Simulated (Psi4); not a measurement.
## Excited-state calculation, with input and output: BNH4 (part 1 of 2)

- system: BNH4
- method: EOM-CC2/6-31G*, RHF (Psi4 1.11)

The geometry comes from this level: PBE0-D4/def2-TZVP.

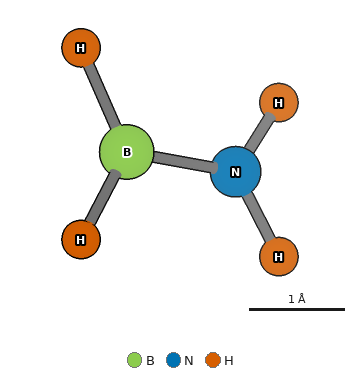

*The input geometry (ball-and-stick view, seen at a tilt).*

## Input (calc.py)
```python
import psi4

psi4.set_memory('1600 MB')
psi4.set_num_threads(1)
psi4.core.set_output_file('psi4.out', False)

mol = psi4.geometry("""
0 1
B     -0.24226289    -1.28425787    -0.04837699
N      0.27608899     1.28010048     0.02040904
H      0.42670016    -2.58514534     1.67713194
H     -1.34548500    -2.13293388    -1.83152256
H     -0.22979070     2.48253321    -1.36211459
H      1.19430691     2.11913888     1.45754576
units bohr
symmetry c1
""")

psi4.set_options({
    'basis': '6-31G*',
    'puream': True,
    'scf_type': 'pk',
    'num_frozen_docc': 2,
    'roots_per_irrep': [2],
})

result, w = psi4.energy("eom-cc2", molecule=mol, return_wfn=True)
print(f'eom-cc2 energy: {result:.10f} Eh')
for k, v in sorted(psi4.core.scalar_variables().items()):
    print(f'{k:45s} {v:18.10f}')
```

Hardware: 1 thread of Intel Xeon (Granite Rapids), 16 GiB of memory available, shared host.

Launch command:
```bash
python calc.py
```

## Log
```
=> Loading Basis Set <=

    Name: 6-31G*
    Role: ORBITAL
    Keyword: BASIS

         ---------------------------------------------------------
                                   SCF
                              RHF Reference
                        1 Threads,   1525 MiB Core
         ---------------------------------------------------------

  ==> Geometry <==

    Molecular point group: c1
    Full point group: C1

    Geometry (in Bohr), charge = 0, multiplicity = 1:

       Center              X                  Y                   Z               Mass
    ------------   -----------------  -----------------  -----------------  -----------------
         B           -0.285130655605    -1.410592988249    -0.037833265074    11.009305360000
         N            0.233221224395     1.153765361751     0.030952764926    14.003074004430
         H            0.383832394395    -2.711480458249     1.687675664926     1.007825032230
         H           -1.388352765605    -2.259268998249    -1.820978835074     1.007825032230
         H           -0.272658465605     2.356198091751    -1.351570865074     1.007825032230
         H            1.151439144395     1.992803761751     1.468089484926     1.007825032230

  Running in c1 symmetry.

  Rotational constants: A =      4.63645  B =      0.92433  C =      0.77069 [cm^-1]
  Rotational constants: A = 138997.27358  B =  27710.84608  C =  23104.64580 [MHz]
  Nuclear repulsion =   32.316093054913715

  Charge       = 0
  Multiplicity = 1
  Electrons    = 16
  Nalpha       = 8
  Nbeta        = 8

  ==> Algorithm <==

  SCF Algorithm Type is PK.
  DIIS enabled.
  MOM disabled.
  Fractional occupation disabled.
  Guess Type is SAD.
  Energy threshold   = 1.00e-08
  Density threshold  = 1.00e-08
  Integral threshold = 1.00e-12

  ==> Primary Basis <==

  Basis Set: 6-31G*
    Blend: 6-31G*
    Number of shells: 20
    Number of basis functions: 36
    Number of Cartesian functions: 38
    Spherical Harmonics?: true
    Max angular momentum: 2

  ==> Integral Setup <==

  Using in-core PK algorithm.
   Calculation information:
      Number of atoms:                   6
      Number of AO shells:              20
      Number of primitives:             46
      Number of atomic orbitals:        38
      Number of basis functions:        36

      Integral cutoff                 1.00e-12
      Number of threads:                 1

  Performing in-core PK
  Using 444222 doubles for integral storage.
  We computed 22155 shell quartets total.
  Whereas there are 22155 unique shell quartets.

  ==> DiskJK: Disk-Based J/K Matrices <==

    J tasked:                  Yes
    K tasked:                  Yes
    wK tasked:                  No
    Memory [MiB]:             1144
    Schwarz Cutoff:          1E-12

  Minimum eigenvalue in the overlap matrix is 1.6810035477E-02.
  Reciprocal condition number of the overlap matrix is 3.8408466890E-03.
    Using symmetric orthogonalization.

  ==> Pre-Iterations <==

  SCF Guess: Superposition of Atomic Densities via on-the-fly atomic UHF (no occupation information).

   -------------------------
    Irrep   Nso     Nmo
   -------------------------
     A         36      36
   -------------------------
    Total      36      36
   -------------------------

  ==> Iterations <==

                        Total Energy        Delta E     RMS |[F,P]|

   @RHF iter SAD:   -80.72184404316640   -8.07218e+01   0.00000e+00
   @RHF iter   1:   -81.43034373438654   -7.08500e-01   9.30525e-03 DIIS/ADIIS
   @RHF iter   2:   -81.47579574909868   -4.54520e-02   4.58107e-03 DIIS/ADIIS
   @RHF iter   3:   -81.48732749005255   -1.15317e-02   7.66305e-04 DIIS/ADIIS
   @RHF iter   4:   -81.48781231420362   -4.84824e-04   1.43652e-04 DIIS/ADIIS
   @RHF iter   5:   -81.48783159242339   -1.92782e-05   2.57654e-05 DIIS
   @RHF iter   6:   -81.48783258803672   -9.95613e-07   5.81998e-06 DIIS
   @RHF iter   7:   -81.48783265101119   -6.29745e-08   1.48228e-06 DIIS
   @RHF iter   8:   -81.48783265542099   -4.40980e-09   2.54341e-07 DIIS
   @RHF iter   9:   -81.48783265555140   -1.30413e-10   4.20468e-08 DIIS
   @RHF iter  10:   -81.48783265555413   -2.72848e-12   4.90141e-09 DIIS
  Energy and wave function converged.

  ==> Post-Iterations <==

    Orbital Energies [Eh]
    ---------------------

    Doubly Occupied:

       1A    -15.553903     2A     -7.575118     3A     -1.156768
       4A     -0.712832     5A     -0.681334     6A     -0.548217
       7A     -0.458312     8A     -0.433521

    Virtual:

       9A      0.174385    10A      0.228415    11A      0.288886
      12A      0.338987    13A      0.381774    14A      0.398440
      15A      0.627756    16A      0.641899    17A      0.669066
      18A      0.821773    19A      0.984546    20A      1.006817
      21A      1.088430    22A      1.172271    23A      1.212027
      24A      1.246923    25A      1.452023    26A      1.489472
      27A      1.500461    28A      1.514214    29A      1.875887
      30A      2.011849    31A      2.163128    32A      2.166743
      33A      2.499403    34A      2.569315    35A      2.922746
      36A      2.960908

    Final Occupation by Irrep:
              A
    DOCC [     8 ]
    NA   [     8 ]
    NB   [     8 ]

  @RHF Final Energy:   -81.48783265555413

   => Energetics <=

    Nuclear Repulsion Energy =             32.3160930549137149
    One-Electron Energy =                -173.3678428392263413
    Two-Electron Energy =                  59.5639171287584830
    Total Energy =                        -81.4878326555541435

Computation Completed

Properties will be evaluated at   0.000000,   0.000000,   0.000000 [a0]

Properties computed using the SCF density matrix

 Multipole Moments:

 ------------------------------------------------------------------------------------
     Multipole            Electronic (a.u.)      Nuclear  (a.u.)        Total (a.u.)
 ------------------------------------------------------------------------------------

 L = 1.  Multiply by 2.5417464519 to convert [e a0] to [Debye]
 Dipole X            :          0.0631678            0.0811556            0.1443234
 Dipole Y            :          0.3130232            0.4016450            0.7146682
 Dipole Z            :          0.0084271            0.0107185            0.0191456
 Magnitude           :                                                    0.7293466

 ------------------------------------------------------------------------------------

	total time  =          0 seconds =       0.00 minutes
 MINTS: Wrapper to libmints.

   Calculation information:
      Number of threads:                 1
      Number of atoms:                   6
      Number of AO shells:              20
      Number of SO shells:              20
      Number of primitives:             46
      Number of atomic orbitals:        38
      Number of basis functions:        36

      Number of irreps:                  1
      Integral cutoff                 1.00e-12
      Number of functions per irrep: [  36 ]

 OEINTS: Overlap, kinetic, potential, dipole, and quadrupole integrals
         stored in file 35.

      Computing two-electron integrals...done
      Computed 212533 non-zero two-electron integrals.
        Stored in file 33.

	Wfn Parameters:
	--------------------
	Wavefunction         = CC2
	Number of irreps     = 1
	Number of MOs        = 36
	Number of active MOs = 34
	AO-Basis             = NONE
	Semicanonical        = false
	Reference            = RHF
	Print Level          = 1

	IRREP	# MOs	# FZDC	# DOCC	# SOCC	# VIRT	# FZVR
	-----	-----	------	------	------	------	------
	 A	   36	    2	    6	    0	    28	    0
	Transforming integrals...
	IWL integrals will be deleted.
	(OO|OO)...
	Presorting SO-basis two-electron integrals.
	Sorting File: SO Ints (nn|nn) nbuckets = 1
	Constructing frozen core operators
	Starting first half-transformation.
	Sorting half-transformed integrals.
	First half integral transformation complete.
	Starting second half-transformation.
	Two-electron integral transformation complete.
	(OO|OV)...
	Starting second half-transformation.
	Two-electron integral transformation complete.
	(OO|VV)...
	Starting second half-transformation.
	Two-electron integral transformation complete.
	(OV|OO)...
	Starting first half-transformation.
	Sorting half-transformed integrals.
	First half integral transformation complete.
	Starting second half-transformation.
	Two-electron integral transformation complete.
	(OV|OV)...
	Starting second half-transformation.
	Two-electron integral transformation complete.
	(OV|VV)...
	Starting second half-transformation.
	Two-electron integral transformation complete.
	(VV|OO)...
	Starting first half-transformation.
	Sorting half-transformed integrals.
	First half integral transformation complete.
	Starting second half-transformation.
	Two-electron integral transformation complete.
	(VV|OV)...
	Starting second half-transformation.
	Two-electron integral transformation complete.
	(VV|VV)...
	Starting second half-transformation.
	Two-electron integral transformation complete.
	Frozen core energy     =    -80.17993747165021

	Size of irrep 0 of <ab|cd> integrals:      0.615 (MW) /      4.917 (MB)
	Total:                                     0.615 (MW) /      4.917 (MB)

	Size of irrep 0 of <ia|bc> integrals:      0.132 (MW) /      1.054 (MB)
	Total:                                     0.132 (MW) /      1.054 (MB)

	Size of irrep 0 of tijab amplitudes:       0.028 (MW) /      0.226 (MB)
	Total:                                     0.028 (MW) /      0.226 (MB)

	Nuclear Rep. energy          =     32.31609305491371
	SCF energy                   =    -81.48783265555413
	One-electron energy          =    -59.26600905852973
	Two-electron energy          =     25.64202081971234
	Reference energy             =    -81.48783265555389

	total time  =          1 seconds =       0.02 minutes
            **************************
            *                        *
            *        CCENERGY        *
            *                        *
            **************************

    Nuclear Rep. energy (wfn)     =   32.316093054913715
    SCF energy          (wfn)     =  -81.487832655554129
    Reference energy    (file100) =  -81.487832655553888

    Input parameters:
    -----------------
    Wave function   =     CC2
    Reference wfn   =     RHF
    Brueckner       =     No
    Memory (Mbytes) =     1600.0
    Maxiter         =     50
    R_Convergence   =     1.0e-07
    E_Convergence   =     1.0e-06
    Restart         =     Yes
    DIIS            =     Yes
    AO Basis        =     NONE
    ABCD            =     NEW
    Cache Level     =     2
    Cache Type      =     LOW
    Print Level     =     1
    Num. of threads =     1
    # Amps to Print =     10
    Print MP2 Amps? =     No
    Analyze T2 Amps =     No
    Print Pair Ener =     No
    Local CC        =     No
    SCS-MP2         =     False
    SCSN-MP2        =     False
    SCS-CCSD        =     False

MP2 correlation energy -0.2400756779639412
                Solving CC Amplitude Equations
                ------------------------------
  Iter             Energy              RMS        T1Diag      D1Diag    New D1Diag    D2Diag
  ----     ---------------------    ---------   ----------  ----------  ----------   --------
     0        -0.240075677963941    0.000e+00    0.000000    0.000000    0.000000    0.122114
     1        -0.239987371808373    3.160e-02    0.009121    0.026420    0.026420    0.122114
     2        -0.242178375176812    1.143e-02    0.011504    0.034233    0.034233    0.126306
     3        -0.242846969052768    6.748e-03    0.014390    0.044485    0.044485    0.128022
     4        -0.242809246802228    1.537e-03    0.014898    0.046647    0.046647    0.128546
     5        -0.242814554543232    4.017e-04    0.015013    0.047202    0.047202    0.128621
     6        -0.242816063397823    6.169e-05    0.015020    0.047243    0.047243    0.128626
     7        -0.242816116399232    1.075e-05    0.015020    0.047244    0.047244    0.128626
     8        -0.242816076683184    2.637e-06    0.015020    0.047243    0.047243    0.128626
     9        -0.242816084098893    6.575e-07    0.015020    0.047244    0.047244    0.128626
    10        -0.242816088116871    1.373e-07    0.015020    0.047244    0.047244    0.128626
    11        -0.242816088652726    3.230e-08    0.015020    0.047244    0.047244    0.128626

    Iterations converged.

    Largest TIA Amplitudes:
              5   0         0.0442885607
              5   8         0.0142516597
              3   3         0.0071962526
              2  15        -0.0065138524
              4   2         0.0065024256
              2  12         0.0062129544
              5  11        -0.0060827229
              1   4         0.0057046262
              2   5         0.0056195559
              4   5         0.0055096508

    Largest TIjAb Amplitudes:
      5   5   0   0        -0.0564456478
      5   5  11  11        -0.0376119270
      2   2   2   2        -0.0272698394
      5   5   0  11        -0.0254861062
      5   5  11   0        -0.0254861062
      4   4   6   6        -0.0243726429
      4   4   3   3        -0.0242644223
      4   4   5   5        -0.0211462826
      2   2  15  15        -0.0201928415
      2   5  15  11        -0.0192589378

    SCF energy       (wfn)                    =  -81.487832655554129
    Reference energy (file100)                =  -81.487832655553888

    Opposite-spin MP2 correlation energy      =   -0.185597032004184
    Same-spin MP2 correlation energy          =   -0.054478645959758
    Singles MP2 correlation energy            =   -0.000000000000000
    MP2 correlation energy                    =   -0.240075677963941
      * MP2 total energy                      =  -81.727908333517831
    CC2 correlation energy                    =   -0.242816088652726
      * CC2 total energy                      =  -81.730648744206619

			**************************
			*                        *
			*         CCHBAR         *
			*                        *
			**************************

	**********************************************************
	*  CCEOM: An Equation of Motion Coupled Cluster Program  *
	**********************************************************
```

Time and hardware: the Psi4 run behind this (6 atoms in its input) took 2.4 s (wall time) on one thread of Intel Xeon 6975P-C (Granite Rapids). The machine was shared with other jobs, which can slow a run.
